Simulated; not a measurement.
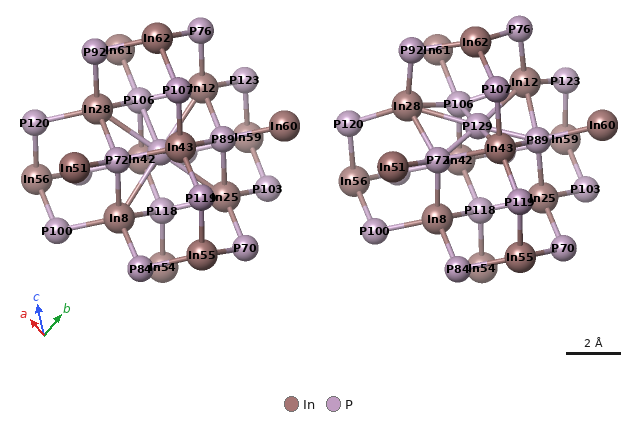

Two geometries of a defect cell of composition In₆₄P₆₅ (cell charge +1), drawn at one scale. One is the start of a relaxation, the other its converged end. Style: ball-and-stick. Shown: the atoms within 5.8 Å of the atom that moves most (axes of the cell of the calculation (origin shifted)), from a free direction.

Level of theory: DFT, PBEsol, PAW, plane waves. Settings: plane-wave cutoff 420 eV; k-point mesh 1 × 1 × 1; mesh shifted by (0.25, 0.25, 0.25); no spin polarisation; atoms relaxed in a fixed cell; force threshold 0.03 eV/Å; at most 80 steps.

Q: Which geometry has the lower energy?

A: The right one is the relaxed one. The atoms of the start lie slightly off their symmetric places, so part of the fall in energy undoes that. The largest move is that of a P atom, 1.19 Å along [1 1 1]. By element the largest moves are P 1.19 Å, In 0.32 Å. The lattice vectors keep their values. Near-neighbour distances that change, for instance: P–P 2.583 → 3.756 Å, In–P 2.951 → 3.797 Å, In–P 2.974 → 3.799 Å, P–P 2.581 → 2.314 Å. Among the angles between lasting bonds that change: In–P–P 125.2° → 176.8°, In–P–P 69.8° → 102.5°, P–In–P 126.0° → 97.7°. The energy falls by 2.331 eV per cell of the calculation in 9 geometry steps. Largest force component: 1 eV/Å at the start, 0.01 eV/Å at the end.

Limits of the set-up: the cell is charged, on a uniform background, and energies carry no finite-size correction.

Cost: the PBEsol relaxation behind this (129 atoms in its input) needed 22 s of wall time on one NVIDIA GB200 GPU, with 8 threads of Arm Neoverse V2. Command: `dft run in.yaml --threads 8 --pin off --max-ram 118750MiB --runs-dir r --events-out ev --progress --plain --backend cuda --devices 0, --max-vram 170GiB`. The host was shared, so the time is rough. The program was a development build.
